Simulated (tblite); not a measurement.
Run report: CH2F2, geometry relaxation

System: CH2F2 (methylene fluoride), SMILES FCF.
Method: GFN2-xTB geometry optimisation, gas phase (tblite 0.8.0).

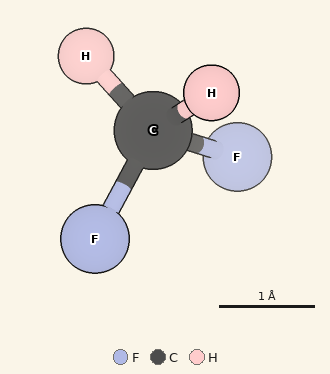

**Figure 1.** The structure as given in the input (ball-and-stick view, seen at a tilt). Bond lengths as drawn: C–F 1.36 to 1.41 Å and C–H 1.08 to 1.12 Å.

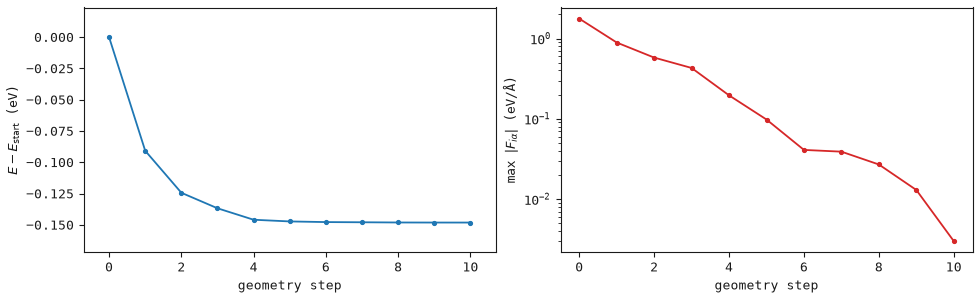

**Figure 2.** Progress of the relaxation, step by step (steps are counted from 0).

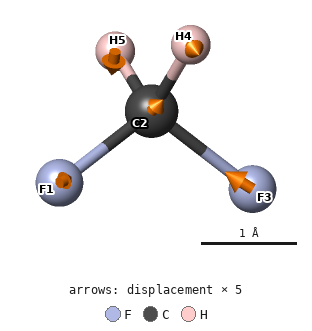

**Figure 3.** The starting structure with the displacements as orange arrows, magnified 5 times (ball-and-stick view, seen at a tilt). The two geometries are laid on each other by the best rigid fit. The atom that moves furthest after the best rigid fit is F3 (0.070 Å). By element the largest moves are F 0.070 Å, H 0.065 Å, C 0.041 Å. Among the contacts that change: C2–F3 1.408 → 1.344 Å, C2–H4 1.120 → 1.099 Å, C2–H5 1.081 → 1.099 Å, F1–C2 1.358 → 1.344 Å. Among the angles that change: H4–C2–H5 105.8° → 113.3°, F3–C2–H5 112.7° → 108.8°, F1–C2–H5 112.5° → 108.8°. The energy falls by 0.148 eV in 10 geometry steps. Largest force component: 1.8 eV/Å at the start, 0.003 eV/Å at the end. (Atoms are counted from 1 in the order of the input.)

These pictures come from the run below.

**The input**
```
{"job": {"kind": "relax", "xc": "GFN2-xTB", "basis": "xTB"}, "charge": 0, "multiplicity": 1}
F     -1.092400    -0.764700    -0.064300
C     -0.009300     0.054700    -0.033600
F      1.174400    -0.705800    -0.074900
H     -0.011300     0.606900     0.940400
H     -0.044200     0.814500    -0.802000
```

The first line tells a small driver script what to run in tblite; the rest is the geometry in Å.

Command:
```bash
OMP_NUM_THREADS=1 python <driver script> task.json out
```

**Log**
```
step      E/eV     max force
  0    -343.18484    2.047
  1    -343.27561    0.999
  2    -343.30917    0.685
  3    -343.32156    0.430
  4    -343.33072    0.204
  5    -343.33207    0.103
  6    -343.33259    0.055
  7    -343.33274    0.046
  8    -343.33291    0.036
  9    -343.33296    0.017
 10    -343.33297    0.003
```

**Trajectory as extended XYZ (Å, eV, eV/Å), 11 frames, from step=0 to step=10**
```
5
Properties=species:S:1:pos:R:3:forces:R:3 step=0 energy=-343.18484
F    -1.0924   -0.7647   -0.0643    0.9000   0.4500  -0.2090
C    -0.0093    0.0547   -0.0336    0.7180  -0.6190   1.4430
F     1.1744   -0.7058   -0.0749   -1.7700   1.0070  -0.2110
H    -0.0113    0.6069    0.9404    0.0440  -0.5680  -0.2190
H    -0.0442    0.8145   -0.8020    0.1080  -0.2700  -0.8050
5
Properties=species:S:1:pos:R:3:forces:R:3 step=1 energy=-343.27561
F    -1.0795   -0.7582   -0.0673    0.4700   0.1120  -0.1140
C     0.0010    0.0459   -0.0130    0.2530   0.3690   0.2060
F     1.1492   -0.6914   -0.0779   -0.8920   0.4280  -0.1410
H    -0.0107    0.5988    0.9373    0.0400  -0.2960   0.2650
H    -0.0427    0.8107   -0.8135    0.1290  -0.6130  -0.2170
5
Properties=species:S:1:pos:R:3:forces:R:3 step=2 energy=-343.30917
F    -1.0661   -0.7542   -0.0705    0.1430  -0.0300  -0.0540
C     0.0090    0.0519   -0.0035   -0.3180   0.5790  -0.1820
F     1.1235   -0.6786   -0.0817    0.0550  -0.1090  -0.1200
H    -0.0096    0.5904    0.9424    0.0200  -0.0450   0.5000
H    -0.0395    0.7963   -0.8210    0.1010  -0.3960  -0.1450
5
Properties=species:S:1:pos:R:3:forces:R:3 step=3 energy=-343.32156
F    -1.0597   -0.7531   -0.0724   -0.0020  -0.0420  -0.0310
C     0.0064    0.0612   -0.0019   -0.2290   0.3020  -0.1080
F     1.1165   -0.6762   -0.0848    0.1610  -0.1070  -0.0860
H    -0.0090    0.5870    0.9512    0.0060   0.0160   0.4300
H    -0.0370    0.7867   -0.8264    0.0640  -0.1680  -0.2060
5
Properties=species:S:1:pos:R:3:forces:R:3 step=4 energy=-343.33072
F    -1.0537   -0.7525   -0.0749   -0.1150  -0.0120   0.0030
C     0.0011    0.0735   -0.0004    0.0040  -0.0580   0.0580
F     1.1117   -0.6748   -0.0895    0.1050   0.0110  -0.0240
H    -0.0084    0.5840    0.9679   -0.0100   0.0050   0.1590
H    -0.0335    0.7755   -0.8374    0.0160   0.0540  -0.1960
5
Properties=species:S:1:pos:R:3:forces:R:3 step=5 energy=-343.33207
F    -1.0542   -0.7526   -0.0753   -0.0860   0.0180   0.0150
C     0.0003    0.0752    0.0007    0.0290  -0.0660   0.0320
F     1.1121   -0.6741   -0.0908    0.0620   0.0390  -0.0030
H    -0.0084    0.5833    0.9736   -0.0120  -0.0210   0.0540
H    -0.0325    0.7739   -0.8425    0.0070   0.0310  -0.0980
5
Properties=species:S:1:pos:R:3:forces:R:3 step=6 energy=-343.33259
F    -1.0560   -0.7522   -0.0752   -0.0360   0.0370   0.0190
C     0.0004    0.0749    0.0014    0.0150  -0.0210  -0.0040
F     1.1135   -0.6732   -0.0913    0.0260   0.0410   0.0070
H    -0.0087    0.5825    0.9768   -0.0100  -0.0410  -0.0130
H    -0.0320    0.7736   -0.8461    0.0040  -0.0160  -0.0080
5
Properties=species:S:1:pos:R:3:forces:R:3 step=7 energy=-343.33274
F    -1.0572   -0.7515   -0.0748   -0.0140   0.0340   0.0160
C     0.0006    0.0745    0.0015    0.0030   0.0020  -0.0130
F     1.1145   -0.6723   -0.0913    0.0150   0.0310   0.0060
H    -0.0089    0.5817    0.9773   -0.0070  -0.0390  -0.0230
H    -0.0318    0.7733   -0.8470    0.0030  -0.0280   0.0140
5
Properties=species:S:1:pos:R:3:forces:R:3 step=8 energy=-343.33291
F    -1.0589   -0.7499   -0.0740    0.0080   0.0190   0.0070
C     0.0009    0.0740    0.0012   -0.0100   0.0200  -0.0150
F     1.1160   -0.6706   -0.0912    0.0020   0.0100   0.0030
H    -0.0093    0.5798    0.9774   -0.0020  -0.0220  -0.0190
H    -0.0315    0.7724   -0.8479    0.0020  -0.0270   0.0240
5
Properties=species:S:1:pos:R:3:forces:R:3 step=9 energy=-343.33296
F    -1.0594   -0.7489   -0.0735    0.0080   0.0060   0.0020
C     0.0009    0.0741    0.0010   -0.0070   0.0130  -0.0070
F     1.1166   -0.6697   -0.0911   -0.0010   0.0000   0.0010
H    -0.0095    0.5787    0.9772    0.0000  -0.0070  -0.0070
H    -0.0314    0.7716   -0.8479    0.0000  -0.0120   0.0120
5
Properties=species:S:1:pos:R:3:forces:R:3 step=10 energy=-343.33297
F    -1.0593   -0.7487   -0.0734    0.0020   0.0000   0.0000
C     0.0009    0.0742    0.0009   -0.0010   0.0030  -0.0010
F     1.1166   -0.6696   -0.0911   -0.0010  -0.0010   0.0000
H    -0.0096    0.5784    0.9770    0.0000  -0.0010  -0.0010
H    -0.0313    0.7713   -0.8478    0.0000  -0.0010   0.0020
```

**Summary**

| quantity | value |
| --- | --- |
| outcome | converged |
| total energy | −343.3330 eV |
| hardware | 1 CPU thread, shared host |
| peak memory | 0.19 GiB |

Time and hardware: the GFN2-xTB geometry optimisation behind this (5 atoms in its input) needed 0.03 s on one thread of Arm Neoverse V1. The machine was shared with other jobs, which can slow a run.
